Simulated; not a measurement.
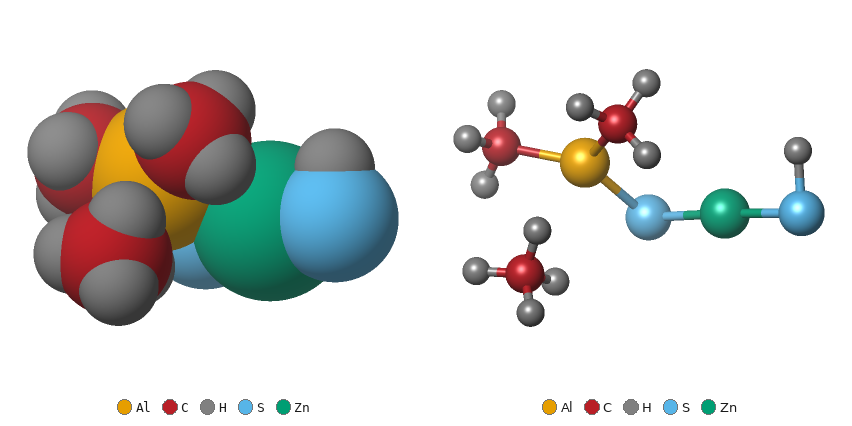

Both panels show the same species.

Computed geometry: PBE0-D4/def2-TZVP optimisation.

Description:

It has 18 atoms: 3 carbon, 11 hydrogen, 1 aluminium, 2 sulfur and 1 zinc (C₃H₁₁AlS₂Zn). Judged by distances it falls into 2 fragments: C2H7AlS2Zn, CH4. The point group is C1. Coordination: 1 Al trigonal planar; 3 C tetrahedral; 2 S bent; 1 Zn linear.

Time and hardware: the PBE0-D4/def2-TZVP run behind this took 92 s of wall time on one NVIDIA H100 GPU, with 4 threads of AMD EPYC 7R13. Shared host and GPU; development build.
